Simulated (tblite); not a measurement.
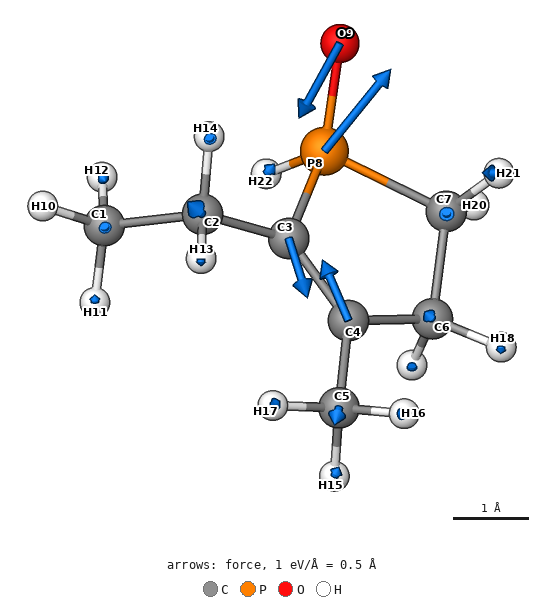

Starting geometry of C$_{7}$H$_{13}$OP with the computed forces as blue arrows. Style: ball-and-stick. Shown at a tilt.

Level of theory: GFN2-xTB geometry optimisation, gas phase in tblite. 

> Is this structure relaxed? If not, where do the atoms go?

It isn't relaxed: the largest force vector, on the P atom, is 2.91 eV/Å. The final displacements have little in common with the starting forces (cosine between the two patterns 0.12). The atom that moves furthest after the best rigid fit is an H atom (0.45 Å). Largest moves by element: H 0.45 Å, O 0.36 Å, C 0.23 Å, P 0.10 Å. Near-neighbour distances that change, for instance: O–P 1.509 → 1.465 Å, C–C 1.368 → 1.334 Å, C–P 1.778 → 1.811 Å, H–P 1.412 → 1.399 Å. Among the angles between lasting bonds that change: C–P–O 108.7° → 118.2°, O–P–H 118.3° → 113.4°, C–P–H 109.0° → 104.1°. The energy falls by 0.286 eV in 104 geometry steps. The run took 0.92 s on 1 thread of Arm Neoverse V1 (shared host).
